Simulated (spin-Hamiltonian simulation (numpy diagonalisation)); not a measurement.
# Simulated EPR of Pb³⁺

This powder spectrum is simulated, not measured: a spin Hamiltonian for Pb³⁺ (an ion with a single 6s electron) with chosen parameters was diagonalised for many field directions at 9.3 GHz.

| parameter | value |
| --- | --- |
| electron spin S | 1/2 |
| g along x, y, z | 2.0148, 2.0148, 2.0148 |
| A(²⁰⁷Pb) along x, y, z (MHz) | 41390, 41390, 41390 |
| isotopes | natural (22.1 % ²⁰⁷Pb) |
| microwave frequency (GHz) | 9.3 |
| line width, peak to peak (mT) | 8.4 |

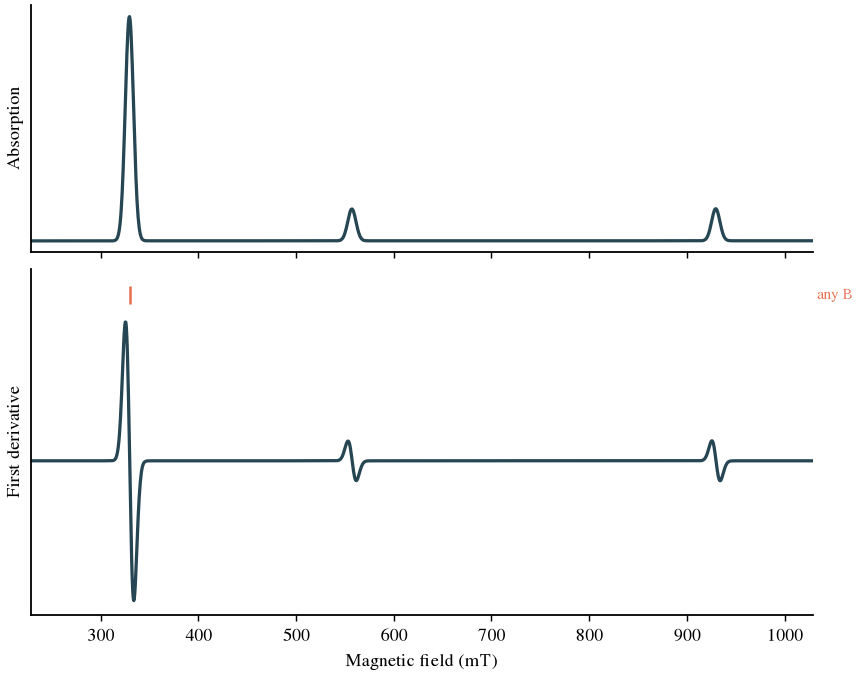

The mark above the curve shows the computed position, which hardly depends on the direction of the field, hyperfine splitting left out.

**Where do ²⁰⁷Pb atoms absorb, and why not evenly on both sides of 330 mT?** At 557.4 and 929.7 mT. The hyperfine coupling of 41.4 GHz isn't small beside the microwave quantum of 9.3 GHz, so electron and nuclear spin don't follow the field separately.
